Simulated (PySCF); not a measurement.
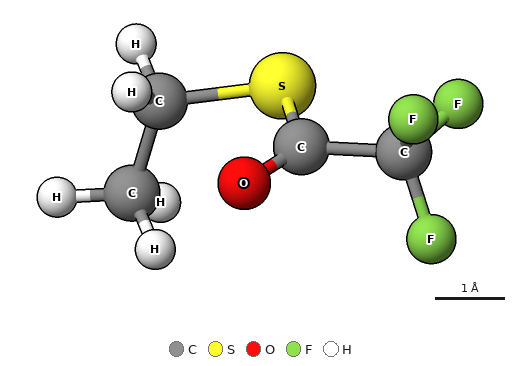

**Figure 1.** The structure (ball-and-stick view, seen at a tilt). Bond lengths as drawn: C–C 1.51 to 1.55 Å, C–F 1.33 Å, C–H 1.09 Å, C–O 1.20 Å and C–S 1.75 to 1.81 Å.

# Single-point calculation, with input and output: C₄H₅F₃OS

- system: C₄H₅F₃OS
- method: B2PLYP/def2-SVP, RKS (PySCF 2.14.0)

The geometry comes from this level: PBE0-D4/def2-TZVP.

Log:
```
converged SCF energy = -926.801122835764
E(RMP2) = -928.51204549456  E_corr = -1.71092265879615
E(SCS-RMP2) = -928.456947566918  E_corr = -1.65582473115422
PT2 part  -0.46194912
total energy: -927.26307195 hartree
```

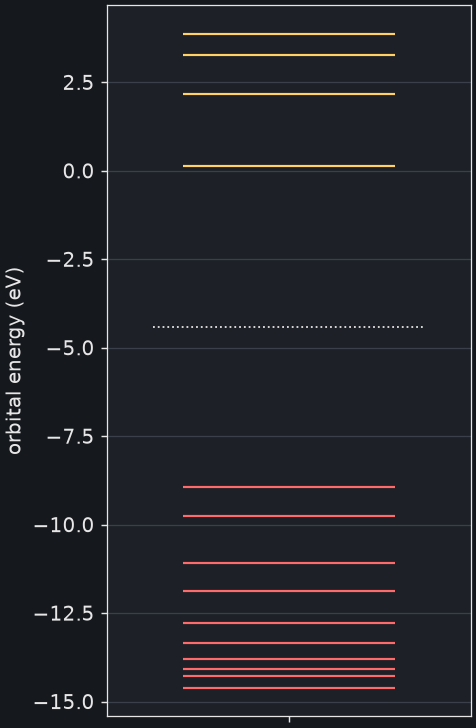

**Figure 2.** Orbital energies near the frontier; the dotted line parts filled from empty levels, and levels within 0.02 eV of each other stand side by side. Highest filled −8.93 eV, lowest empty 0.12 eV, 9.05 eV apart.

The run was set up as follows.

Input file (job.py):
```python
# CCSC(=O)C(F)(F)F
from pyscf import gto, dft, mp

system = gto.M(
    atom='''
C    1.318770  -0.002180  -1.784820
C    0.522610   1.091580  -1.103360
S    0.449370   0.909700   0.692470
C   -0.836080  -0.268920   0.782450
O   -1.448120  -0.728680  -0.139570
C   -1.174400  -0.730420   2.220400
F   -0.464640  -0.077820   3.140960
F   -0.918260  -2.029890   2.343210
F   -2.463520  -0.529060   2.467820
H    2.343950  -0.037510  -1.412520
H    1.352670   0.182270  -2.861580
H    0.856050  -0.976170  -1.624300
H    0.969050   2.075610  -1.259790
H   -0.507450   1.121500  -1.461370
''',
    basis='def2-svp',
    verbose=3,
    max_memory=1860,
)

calc0 = dft.RKS(system)
calc0.xc = '0.53*HF + 0.47*B88, 0.73*LYP'
calc0.grids.level = 5
calc0.conv_tol = 1e-10
calc0.kernel()
if not calc0.converged:
    calc0 = calc0.newton().run(calc0.mo_coeff, calc0.mo_occ)

pt = mp.MP2(calc0, frozen=13).run()
energy = calc0.e_tot + 0.27 * pt.e_corr
print('PT2 part  %.8f' % (0.27 * pt.e_corr))
print(f'total energy: {energy:.8f} hartree')
```

Run as:
```bash
OMP_NUM_THREADS=1 python job.py
```

Key numbers:

```tsv
quantity	value
outcome	converged
total energy	−927.263072 hartree
SCF energy	−926.801123 hartree
basis functions	155
HOMO	−8.93 eV
LUMO	0.12 eV
dipole moment	2.99 D
hardware	1 thread of Intel Xeon @ 2.70GHz, 189 GiB of memory available, shared host
wall time	90 s
peak memory	1.1 GiB
```
